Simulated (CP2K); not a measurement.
# C2H3Al (ethynylalumane) at SVWN5/DZVP-MOLOPT-SCAN-GTH (core potential, ngrids 4)

What is the energy difference between two shapes of C2H3Al (ethynylalumane) at SVWN5/DZVP-MOLOPT-SCAN-GTH (core potential, ngrids 4)? 

The results are computed with CP2K 2026.2.

1 further run of the same task is left out (set aside as unsound or not needed). Runs told in other sessions of the task aren't counted.

## Step 1: The structure to begin with

C2H3Al: 6 atoms, total charge 0, spin state singlet. As SMILES, `C#[C][AlH2]`. The shape is that of a PBE0-D4/def2-TZVP optimisation.

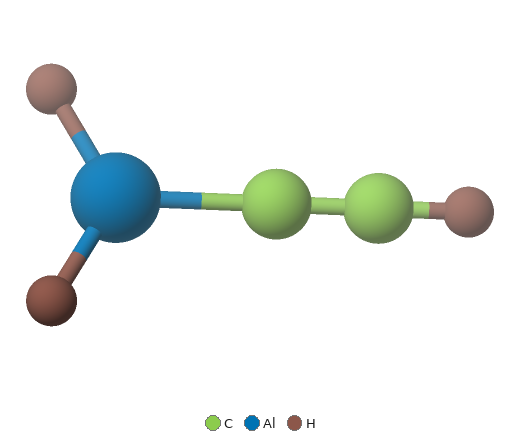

The structure, seen from a chosen angle (carbon green, aluminium blue, hydrogen brown).

## Step 2: A single-point energy at SVWN5/DZVP-MOLOPT-SCAN-GTH (core potential, ngrids 4)

job.inp reads:

```
&FORCE_EVAL
   METHOD Quickstep
   &DFT
      BASIS_SET_FILE_NAME BASIS_MOLOPT_UZH
      POTENTIAL_FILE_NAME GTH_POTENTIALS
      CHARGE 0
      MULTIPLICITY 1
      &QS
         METHOD GAPW
         EPS_DEFAULT 1.0E-10
      &END QS
      &MGRID
         CUTOFF 280
         REL_CUTOFF 60
         NGRIDS 4
      &END MGRID
      &POISSON
         PERIODIC NONE
         POISSON_SOLVER WAVELET
      &END POISSON
      &SCF
         SCF_GUESS ATOMIC
         EPS_SCF 1.0E-07
         MAX_SCF 50
         &OT ON
            MINIMIZER DIIS
            PRECONDITIONER FULL_ALL
         &END OT
         &OUTER_SCF
            EPS_SCF 1.0E-07
            MAX_SCF 5
         &END OUTER_SCF
      &END SCF
      &XC
         &XC_FUNCTIONAL
            &LDA_X
            &END LDA_X
            &LDA_C_VWN
            &END LDA_C_VWN
         &END XC_FUNCTIONAL
      &END XC
      &PRINT
         &MOMENTS
            PERIODIC F
            REFERENCE COM
            MAX_MOMENT 1
         &END MOMENTS
         &MO_CUBES
            NLUMO 3
            NHOMO -1
            WRITE_CUBE F
         &END MO_CUBES
         &HIRSHFELD OFF
         &END HIRSHFELD
      &END PRINT
   &END DFT
   ! structure
   &SUBSYS
      ! box in angstrom
      &CELL
         ABC [angstrom] 11.4 11.4 11.4
         PERIODIC NONE
      &END CELL
      &COORD
         UNIT bohr
         C     -1.4981749    -3.0946155    -0.5633274
         C     -0.5028561    -1.0661835    -0.2006889
         Al     1.0673173     2.1244301     0.3684966
         H     -2.3753857    -4.8813516    -0.8832580
         H      2.5637914     3.4103887    -1.8717737
         H      0.8250544     3.3863892     3.0632460
      &END COORD
      &TOPOLOGY
         &CENTER_COORDINATES
         &END CENTER_COORDINATES
      &END TOPOLOGY
      &KIND C
         BASIS_SET DZVP-MOLOPT-SCAN-GTH-q4
         POTENTIAL GTH-PADE-q4
      &END KIND
      &KIND Al
         BASIS_SET DZVP-MOLOPT-SCAN-GTH-q3
         POTENTIAL GTH-PADE-q3
      &END KIND
      &KIND H
         BASIS_SET DZVP-MOLOPT-SCAN-GTH-q1
         POTENTIAL GTH-PADE-q1
      &END KIND
   &END SUBSYS
&END FORCE_EVAL

&GLOBAL
   PROJECT job
   RUN_TYPE ENERGY
   PRINT_LEVEL MEDIUM
&END GLOBAL
```

On the command line:

```console
$ OMP_NUM_THREADS=1 cp2k.psmp job.inp > job.out
```

Standard output:

```text
CP2K| version string:                                       CP2K version 2026.2
[...]
 GLOBAL| Method name                                                        CP2K
[...]
 GLOBAL| Run type                                                         ENERGY
[...]
 DFT| Spin restricted Kohn-Sham (RKS) calculation                            RKS
 DFT| Multiplicity                                                             1
[...]
 DFT| Charge                                                                   0
[...]
 FUNCTIONAL| LDA_X:
[...]
 FUNCTIONAL| LDA_C_VWN:
[...]
 QS| Method:                                                                GAPW
[...]
 QS| Density cutoff [a.u.]:                                                140.0
[...]
 QS| Relative density cutoff [a.u.]:                                        30.0
[...]
                             - Atoms:                                          6
[...]
                             - Spherical basis functions:                     54
[...]
 Number of electrons:                                                         14
[...]
     1 OT DIIS     0.15E+00    1.4     0.23038698       -14.0943371405 -1.41E+01
[...]
    30 OT DIIS     0.15E+00    1.0     0.00000008       -15.0765156940 -1.10E-13
  *** SCF run converged in    30 steps ***
[...]
  Overlap energy of the core charge distribution:               0.00002557255177
  Self energy of the core charge distribution:                -35.75131470679793
  Core Hamiltonian energy:                                     10.56934808258897
  Hartree energy:                                              28.02024090647634
  Exchange-correlation energy:                                 -4.98065688962908
[...]
                     Mulliken Population Analysis
 #  Atom  Element  Kind  Atomic population                           Net charge
       1     C        1          4.071326                             -0.071326
       2     C        1          4.142302                             -0.142302
       3     Al       2          2.783697                              0.216303
       4     H        3          0.966268                              0.033732
       5     H        3          1.018207                             -0.018207
       6     H        3          1.018200                             -0.018200
 # Total charge                             14.000000                  0.000000
[...]
  Dipole moment [Debye]
    X= -0.1822165E+00 Y= -0.3728537E+00 Z= -0.6729985E-01  Total=      0.4204189
[...]
 HOMO - LUMO gap [eV] :    4.050335
 ENERGY| Total FORCE_EVAL ( QS ) energy [hartree]            -15.076515694012654
[...]
```

It took 31 s on 1 thread of Arm Neoverse V1, shared host; peak memory 0.73 GiB.

## Step 3: The distorted shape, same level

mol.inp reads:

```
&FORCE_EVAL
   METHOD QUICKSTEP
   &DFT
      BASIS_SET_FILE_NAME BASIS_MOLOPT_UZH
      POTENTIAL_FILE_NAME GTH_POTENTIALS
      CHARGE 0
      MULTIPLICITY 1
      &QS
         METHOD GAPW
         EPS_DEFAULT 1.0E-10
      &END
      &MGRID
         CUTOFF 280
         REL_CUTOFF 60
         NGRIDS 4
      &END
      &POISSON
         PERIODIC NONE
         POISSON_SOLVER WAVELET
      &END
      &SCF
         SCF_GUESS ATOMIC
         EPS_SCF 1.0E-07
         MAX_SCF 50
         &OT ON
            MINIMIZER DIIS
            PRECONDITIONER FULL_ALL
         &END
         &OUTER_SCF
            EPS_SCF 1.0E-07
            MAX_SCF 5
         &END
      &END
      &XC
         &XC_FUNCTIONAL
            &LDA_X
            &END
            &LDA_C_VWN
            &END
         &END
      &END
      &PRINT
         &MOMENTS
            PERIODIC F
            REFERENCE COM
            MAX_MOMENT 1
         &END
         &MO_CUBES
            NLUMO 3
            NHOMO -1
            WRITE_CUBE F
         &END
         &HIRSHFELD OFF
         &END
      &END
   &END
   &SUBSYS
      &CELL
         ABC [angstrom] 11.4 11.4 11.4
         PERIODIC NONE
      &END
      &COORD
         UNIT bohr
         C     -1.5849265    -3.0160823    -0.4456182
         C     -0.5543587    -1.0957993    -0.1590885
         Al     0.9250701     2.1822085     0.2986504
         H     -2.2574082    -4.9313102    -0.8702113
         H      2.5717831     3.3828857    -1.9517658
         H      0.9388443     3.4091207     3.1933140
      &END
      &TOPOLOGY
         &CENTER_COORDINATES
         &END
      &END
      &KIND C
         BASIS_SET DZVP-MOLOPT-SCAN-GTH-q4
         POTENTIAL GTH-PADE-q4
      &END
      &KIND Al
         BASIS_SET DZVP-MOLOPT-SCAN-GTH-q3
         POTENTIAL GTH-PADE-q3
      &END
      &KIND H
         BASIS_SET DZVP-MOLOPT-SCAN-GTH-q1
         POTENTIAL GTH-PADE-q1
      &END
   &END
&END

&GLOBAL
   PROJECT mol
   RUN_TYPE ENERGY
   PRINT_LEVEL MEDIUM
&END
```

On the command line:

```console
$ OMP_NUM_THREADS=1 cp2k.psmp -i mol.inp -o mol.out
```

Standard output:

```text
CP2K| version string:                                       CP2K version 2026.2
[...]
 GLOBAL| Method name                                                        CP2K
[...]
 GLOBAL| Run type                                                         ENERGY
[...]
 DFT| Spin restricted Kohn-Sham (RKS) calculation                            RKS
 DFT| Multiplicity                                                             1
[...]
 DFT| Charge                                                                   0
[...]
 FUNCTIONAL| LDA_X:
[...]
 FUNCTIONAL| LDA_C_VWN:
[...]
 QS| Method:                                                                GAPW
[...]
 QS| Density cutoff [a.u.]:                                                140.0
[...]
 QS| Relative density cutoff [a.u.]:                                        30.0
[...]
                             - Atoms:                                          6
[...]
                             - Spherical basis functions:                     54
[...]
 Number of electrons:                                                         14
[...]
     1 OT DIIS     0.15E+00    1.3     0.24908023       -14.0194967025 -1.40E+01
[...]
    33 OT DIIS     0.15E+00    1.1     0.00000008       -15.0656163238 -1.40E-13
  *** SCF run converged in    33 steps ***
[...]
  Overlap energy of the core charge distribution:               0.00006134357322
  Self energy of the core charge distribution:                -35.75131470679793
  Core Hamiltonian energy:                                     10.63908746980732
  Hartree energy:                                              27.94303314644756
  Exchange-correlation energy:                                 -4.99143283089608
[...]
                     Mulliken Population Analysis
 #  Atom  Element  Kind  Atomic population                           Net charge
       1     C        1          4.074140                             -0.074140
       2     C        1          4.133576                             -0.133576
       3     Al       2          2.816972                              0.183028
       4     H        3          0.959681                              0.040319
       5     H        3          1.011811                             -0.011811
       6     H        3          1.003821                             -0.003821
 # Total charge                             14.000000                  0.000000
[...]
  Dipole moment [Debye]
    X= -0.4057327E+00 Y= -0.2619609E+00 Z= -0.3251969E+00  Total=      0.5822333
[...]
 HOMO - LUMO gap [eV] :    4.074967
 ENERGY| Total FORCE_EVAL ( QS ) energy [hartree]            -15.065616323805685
[...]
```

Wall time 36 s (1 thread of Arm Neoverse V1, shared host); peak memory 0.73 GiB.

## Step 4: What came out

At SVWN5/DZVP-MOLOPT-SCAN-GTH (core potential, ngrids 4):

| quantity | value |
| --- | --- |
| first shape: total energy | -15.07652 Eh |
| first shape: dipole moment | 0.42 D |
| first shape: HOMO energy | -6.79 eV |
| first shape: LUMO energy | -2.74 eV |
| first shape: HOMO–LUMO gap | 4.05 eV |
| distorted shape: total energy | -15.06562 Eh |
| distorted shape: dipole moment | 0.58 D |
| distorted shape: HOMO energy | -6.83 eV |
| distorted shape: LUMO energy | -2.76 eV |
| distorted shape: HOMO–LUMO gap | 4.07 eV |
| energy change with the atoms displaced | 0.297 eV |

With the atoms displaced the energy rises by 0.30 eV (28.6 kJ/mol). The first shape isn't relaxed at this level, so the change isn't measured from a minimum.
